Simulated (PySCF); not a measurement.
## NMR shielding calculation, with input and output: N2ClF

N2ClF, computed with GIAO PBE0/pcSseg-2 NMR shielding, non-relativistic, gas phase (PySCF 2.14.0).

The geometry comes from this level: PBE0-D3(BJ)/def2-TZVPD. Figures and captions count atoms from 1; the log counts them from 0 in places.

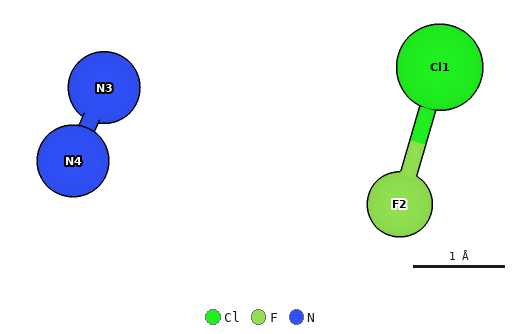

Fig. 1: The structure (ball-and-stick view, seen on its broad side; atoms are numbered from 1 in the order of the input).

The input
```
{"job": {"kind": "nmr", "xc": "PBE0", "basis": "pcSseg-2"}, "charge": 0, "multiplicity": 1, "parts": [{"atoms": "0-1", "charge": 0, "multiplicity": 1}, {"atoms": "2-3", "charge": 0, "multiplicity": 1}]}
Cl     0.747425     0.088768    -0.143247
F     -0.735755    -0.336333     0.348219
N     -1.929503     1.684742    -2.288576
N     -2.596245     2.157984    -1.568511
```

The first line tells a small driver script what to run in PySCF; the rest is the geometry in Å.

Command:
```bash
OMP_NUM_THREADS=1 python <driver script> task.json out
```

Output
```
coarse grid: 4840 points
cycle   1  E = -669.1967388859  dE =  2.990e-01  |g| = 3.660e-01  |ddm| = 1.622e+00
cycle   2  E = -669.1730353261  dE =  2.370e-02  |g| = 5.224e-01  |ddm| = 3.588e-01
cycle   3  E = -669.2144273763  dE = -4.139e-02  |g| = 9.946e-02  |ddm| = 2.509e-01
cycle   4  E = -669.2159943159  dE = -1.567e-03  |g| = 1.742e-02  |ddm| = 5.056e-02
cycle   5  E = -669.2160349101  dE = -4.059e-05  |g| = 8.764e-03  |ddm| = 1.199e-02
cycle   6  E = -669.2160471106  dE = -1.220e-05  |g| = 3.322e-03  |ddm| = 4.630e-03
cycle   7  E = -669.2160491643  dE = -2.054e-06  |g| = 2.588e-04  |ddm| = 1.552e-03
final grid: 45336 points
cycle   8  E = -669.2223761983  dE = -3.028e-05  |g| = 4.494e-03  |ddm| = 1.249e-02
cycle   9  E = -669.2223761465  dE =  5.187e-08  |g| = 3.884e-03  |ddm| = 5.180e-03
cycle  10  E = -669.2223780219  dE = -1.875e-06  |g| = 1.813e-03  |ddm| = 2.797e-03
cycle  11  E = -669.2223785408  dE = -5.189e-07  |g| = 1.652e-04  |ddm| = 7.722e-04
cycle  12  E = -669.2223785417  dE = -9.204e-10  |g| = 1.500e-04  |ddm| = 1.336e-04
cycle  13  E = -669.2223785458  dE = -4.096e-09  |g| = 1.745e-05  |ddm| = 6.371e-05
cycle  14  E = -669.2223785459  dE = -5.321e-11  |g| = 2.909e-06  |ddm| = 1.037e-05
converged SCF energy = -669.2223785459

GIAO shielding tensors (ppm)
atom      isotropic    diamagn.    paramagn.     s11        s22        s33       span
  0 Cl    -500.786    1142.851   -1643.636  -1328.912  -1322.288   1148.843   2477.755
  1 F      675.878     466.968     208.910    490.878    764.402    772.354    281.476
  2 N      -86.592     325.535    -412.127   -300.526   -298.582    339.332    639.858
  3 N      -87.048     324.729    -411.777   -300.963   -299.465    339.283    640.246

== part 1 alone, relaxed ==
coarse grid: 2712 points
cycle   1  E = -559.7572193296  dE =  1.500e-01  |g| = 3.548e-01  |ddm| = 1.094e+00
cycle   2  E = -559.7321454507  dE =  2.507e-02  |g| = 5.215e-01  |ddm| = 3.463e-01
cycle   3  E = -559.7736704683  dE = -4.153e-02  |g| = 9.003e-02  |ddm| = 2.457e-01
cycle   4  E = -559.7749502207  dE = -1.280e-03  |g| = 1.428e-02  |ddm| = 4.305e-02
cycle   5  E = -559.7749862927  dE = -3.607e-05  |g| = 2.086e-03  |ddm| = 9.504e-03
cycle   6  E = -559.7749870015  dE = -7.089e-07  |g| = 2.300e-04  |ddm| = 1.488e-03
final grid: 23352 points
cycle   7  E = -559.7774296409  dE = -2.214e-05  |g| = 4.066e-03  |ddm| = 8.313e-03
cycle   8  E = -559.7774282047  dE =  1.436e-06  |g| = 4.345e-03  |ddm| = 3.963e-03
cycle   9  E = -559.7774307100  dE = -2.505e-06  |g| = 1.609e-03  |ddm| = 2.583e-03
cycle  10  E = -559.7774311031  dE = -3.932e-07  |g| = 9.160e-05  |ddm| = 6.272e-04
cycle  11  E = -559.7774311044  dE = -1.289e-09  |g| = 2.371e-05  |ddm| = 8.768e-05
cycle  12  E = -559.7774311045  dE = -9.402e-11  |g| = 4.856e-06  |ddm| = 1.410e-05
converged SCF energy = -559.7774311045

GIAO shielding tensors (ppm)
atom      isotropic    diamagn.    paramagn.     s11        s22        s33       span
  0 Cl    -496.441    1141.064   -1637.505  -1321.316  -1321.312   1153.305   2474.621
  1 F      678.078     464.657     213.422    492.697    770.766    770.772    278.076

== part 2 alone, relaxed ==
coarse grid: 2128 points
cycle   1  E = -109.4391073058  dE =  1.476e-01  |g| = 9.103e-02  |ddm| = 1.189e+00
cycle   2  E = -109.4403741846  dE = -1.267e-03  |g| = 4.016e-02  |ddm| = 9.735e-02
cycle   3  E = -109.4406762987  dE = -3.021e-04  |g| = 9.056e-03  |ddm| = 4.898e-02
cycle   4  E = -109.4406924498  dE = -1.615e-05  |g| = 4.828e-04  |ddm| = 7.625e-03
cycle   5  E = -109.4406924866  dE = -3.680e-08  |g| = 8.771e-05  |ddm| = 7.415e-04
final grid: 21984 points
cycle   6  E = -109.4445579018  dE = -9.861e-06  |g| = 2.251e-03  |ddm| = 8.752e-03
cycle   7  E = -109.4445585099  dE = -6.081e-07  |g| = 1.499e-03  |ddm| = 3.622e-03
cycle   8  E = -109.4445589668  dE = -4.569e-07  |g| = 2.386e-05  |ddm| = 1.533e-03
cycle   9  E = -109.4445589668  dE = -7.381e-11  |g| = 6.581e-06  |ddm| = 3.288e-05
converged SCF energy = -109.4445589668

GIAO shielding tensors (ppm)
atom      isotropic    diamagn.    paramagn.     s11        s22        s33       span
  0 N      -86.686     325.179    -411.864   -300.002   -300.001    339.946    639.947
  1 N      -86.686     325.179    -411.864   -300.002   -300.001    339.946    639.947
```

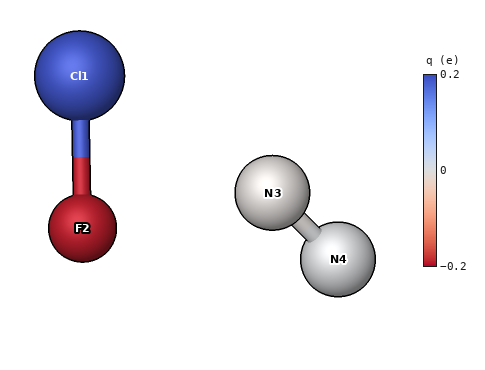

Fig. 2: Mulliken charges, as the colour of each atom (ball-and-stick view, seen at an oblique angle; atoms are numbered from 1 in the order of the input). By element: Cl +0.19, F −0.19 and N 0.00 e.

Results in brief

| quantity | value |
| --- | --- |
| outcome | converged |
| total energy | −669.222379 hartree |
| HOMO | −9.48 eV |
| LUMO | −3.03 eV |
| dipole moment | 0.94 D |
| isotropic shielding, Cl | −500.8 ppm |
| isotropic shielding, F | 675.9 ppm |
| isotropic shielding, N | −87.0 to −86.6 ppm |
| hardware | 1 CPU thread, shared host |
| wall time | 17 s |
| peak memory | 0.56 GiB |

Hardware: one thread of Arm Neoverse N1. The machine was shared with other jobs.
